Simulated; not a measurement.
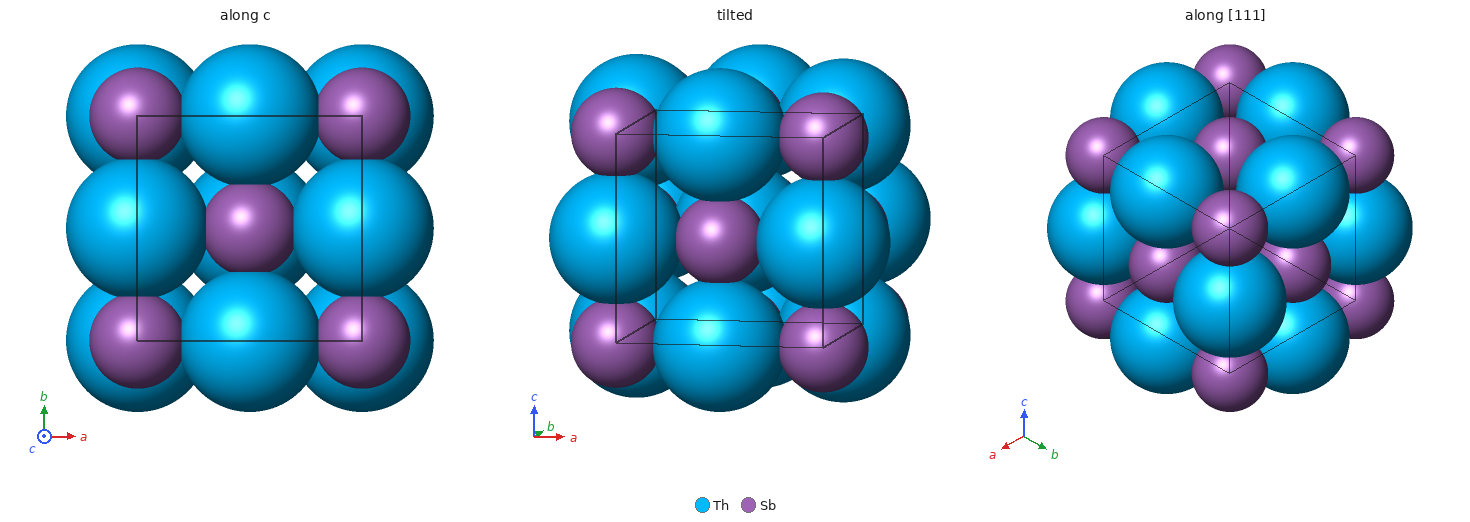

A space-filling rendering, viewed along the c axis, slightly off an axis and along [111]. The conventional unit cell is drawn as a box.

- The material is ThSb.
- Its lattice is face-centred cubic, its space group Fm-3m (No. 225).
- Type of structure: rock salt (NaCl type).
- The cell has 8 atoms, namely 4 Th, 4 Sb.
- Th is linked to six Sb in an octahedral arrangement. Each Sb has six Th in an octahedral arrangement.

Source of the structure: a structure listed in the Materials Project. The cell was then strained or its atoms displaced on purpose. It went into a calculation with the program.

At this level of theory the cell isn't at rest (stretched, at -7 GPa), so its distances can differ from those at equilibrium, the more so the softer the solid.

A run of the calculation behind this (2 atoms in its input) took 4 s (wall time) on one thread (processor not recorded). The program was a development build.
